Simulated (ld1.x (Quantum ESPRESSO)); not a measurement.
## Pseudopotential generation for Bi

System: bismuth (Bi, Z = 83), core [Xe] 4f14 5d10, reference valence 6s2 6p1.5 (an ion of charge +1.5), valence charge 5.
Method: PAW potential, PBE, scalar-relativistic, made with ld1.x (Quantum ESPRESSO) 7.5.

Input:
```
 &input
   title='Bi', zed=83., rel=1, dft='PBE', iswitch=3,
   config='[Xe] 4f14 5d10 6s2 6p1.5',
   nld=2, rlderiv=2.30, eminld=-4.0, emaxld=5.0, deld=0.02
 /
 &inputp
   pseudotype=3, lpaw=.true., tm=.true., lloc=-2, rcloc=1.50,
   nlcc=.true., new_core_ps=.true., rcore=1.20,
   which_augfun='PSQ', rmatch_augfun=1.55,
   file_pseudopw='Bi.UPF', file_wfcaegen='ae.wfc', file_wfcncgen='nc.wfc', file_beta='beta', file_chi='chi', file_wfcusgen='us.wfc'
 /
4
6S  1  0   2.00   0.00  1.60  1.70  0.0
6S  1  0   0.00   3.05  1.60  1.70  0.0
6P  2  1   1.50   0.00  1.75  2.10  0.0
6P  2  1   0.00  -0.10  1.75  2.10  0.0
 &test
   configts(1)='6s2 6p1.5'
 /
```

Hardware: 1 CPU thread, shared host.

Launched with:
```bash
ld1.x < Bi.in > Bi.out
```

The program's output:
```
     Program LD1 v.7.5
     --------------------------- All-electron run ----------------------------

     Bi
     scalar relativistic calculation

     atomic number is 83.00
     dft =PBE   lsd =0 sic =0 latt =0  beta=0.20 tr2=1.0E-14
     Exchange-correlation= PBE
                           (   1   4   3   4   0   0   0)
     mesh =1283 r(mesh) = 100.09897 a.u. xmin = -7.00 dx = 0.01250
     1 Ry =  13.60569312 eV, c = 137.03599908

     n l     nl                  e(Ry)          e(Ha)          e(eV)
     1 0     1S 1( 2.00)     -6666.4496     -3333.2248    -90701.6676
     2 0     2S 1( 2.00)     -1198.5273      -599.2636    -16306.7946
     2 1     2P 1( 6.00)     -1025.1020      -512.5510    -13947.2232
     3 0     3S 1( 2.00)      -290.0220      -145.0110     -3945.9506
     3 1     3P 1( 6.00)      -240.4900      -120.2450     -3272.0328
     4 0     4S 1( 2.00)       -67.2920       -33.6460      -915.5543
     4 1     4P 1( 6.00)       -51.0677       -25.5338      -694.8109
     3 2     3D 1(10.00)      -190.8214       -95.4107     -2596.2573
     5 0     5S 1( 2.00)       -12.5320        -6.2660      -170.5060
     5 1     5P 1( 6.00)        -7.9799        -3.9899      -108.5716
     4 2     4D 1(10.00)       -32.5457       -16.2729      -442.8070
     4 3     4F 1(14.00)       -12.1521        -6.0760      -165.3373
     5 2     5D 1(10.00)        -2.9201        -1.4601       -39.7307
     6 0     6S 1( 2.00)        -1.9336        -0.9668       -26.3081
     6 1     6P 1( 1.50)        -1.1189        -0.5594       -15.2231

     final scf error:  9.0E-15 reached in  22 iterations

     Etot =  -43060.480862 Ry,  -21530.240431 Ha, -585867.688342 eV

     Ekin =   48863.630449 Ry,   24431.815224 Ha,  664823.560759 eV
     Encl = -107583.767112 Ry,  -53791.883556 Ha,-1463751.720342 eV
     Eh   =   16448.056910 Ry,    8224.028455 Ha,  223787.214793 eV
     Exc  =    -788.401109 Ry,    -394.200555 Ha,  -10726.743552 eV

     normalization and overlap integrals

     s(1S/1S) =  1.000000  <r> =   0.0158  <r2> =    0.0003  r(max) =   0.0096
     s(2S/2S) =  1.000000  <r> =   0.0665  <r2> =    0.0052  r(max) =   0.0561
     s(2P/2P) =  1.000000  <r> =   0.0605  <r2> =    0.0045  r(max) =   0.0471
     s(3S/3S) =  1.000000  <r> =   0.1716  <r2> =    0.0337  r(max) =   0.1582
     s(3P/3P) =  1.000000  <r> =   0.1737  <r2> =    0.0350  r(max) =   0.1582
     s(4S/4S) =  1.000000  <r> =   0.3770  <r2> =    0.1603  r(max) =   0.3565
     s(4P/4P) =  1.000000  <r> =   0.4026  <r2> =    0.1841  r(max) =   0.3748
     s(3D/3D) =  1.000000  <r> =   0.1575  <r2> =    0.0290  r(max) =   0.1295
     s(5S/5S) =  1.000000  <r> =   0.8308  <r2> =    0.7730  r(max) =   0.7739
     s(5P/5P) =  1.000000  <r> =   0.9480  <r2> =    1.0126  r(max) =   0.8553
     s(4D/4D) =  1.000000  <r> =   0.4225  <r2> =    0.2059  r(max) =   0.3795
     s(4F/4F) =  1.000000  <r> =   0.4410  <r2> =    0.2321  r(max) =   0.3434
     s(5D/5D) =  1.000000  <r> =   1.2288  <r2> =    1.7444  r(max) =   1.0316
     s(6S/6S) =  1.000000  <r> =   2.0949  <r2> =    4.9318  r(max) =   1.8564
     s(6P/6P) =  1.000000  <r> =   2.7046  <r2> =    8.2729  r(max) =   2.3249

     ------------------------ End of All-electron run ------------------------

     --------------------- Generating PAW atomic setup --------------------

      Generating local potential from pseudized AE potential:
      Matching radius rcloc =   1.5000
      Enforcing V''(0)=0 (lloc=-2)

      Local pseudo, rcloc= 1.501 Estimated cut-off energy=    14.29 Ry

      Computing core charge for nlcc:

       r > 1.21 : true rho core
      Core charge pseudized with two Bessel functions
      Integrated core pseudo-charge :  27.57
      Wfc-us  6S rcutus= 1.701  Estimated cut-off energy=    14.67 Ry
      Wfc-us  6S rcutus= 1.701  Estimated cut-off energy=    21.83 Ry
      Wfc-us  6P rcutus= 2.077  Estimated cut-off energy=    16.79 Ry
      Wfc-us  6P rcutus= 2.077  Estimated cut-off energy=    18.12 Ry

     Required augmentation: PSQ   radius:    1.550000

     Q pseudized with Bessel functions
     Expected ecutrho=     107.1378 due to l1=  1   l2=  1

 %%%%%%%%%%%%%%%%%%%%%%%%%%%%%%%%%%%%%%%%%%%%%%%%%%%%%%%%%%%%%%%%%%%%%%%%%%%%%%
     Error in routine new_paw_hamiltonian (1):
     negative rho
 %%%%%%%%%%%%%%%%%%%%%%%%%%%%%%%%%%%%%%%%%%%%%%%%%%%%%%%%%%%%%%%%%%%%%%%%%%%%%%

     stopping ...
```

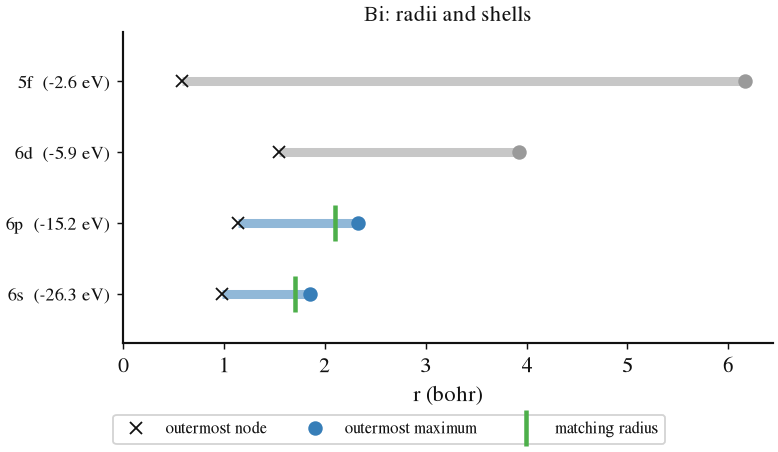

Fig. 1: Outer shells of the all-electron reference atom: each bar runs from the outermost node (or the nucleus) to the outermost maximum of u(r); the tick is the radius chosen for the pseudo-wave. Shells without a tick have no pseudo-wave of their own. Levels, nodes and maxima are from ld1.x, scalar-relativistic.

- Radii against the shells: 6s: 1.70 bohr, between node and maximum; 6p: 2.10 bohr, between node and maximum.

Outcome:

- outcome: ended with an error

Diagnosis:

The generator stopped with the message “new_paw_hamiltonian: negative rho”. In words: the spherical valence density built from the smooth waves and the augmentation charge turned negative at some radius.

Timing: the run behind this lasted 0.17 s of wall time on one thread (processor not recorded).
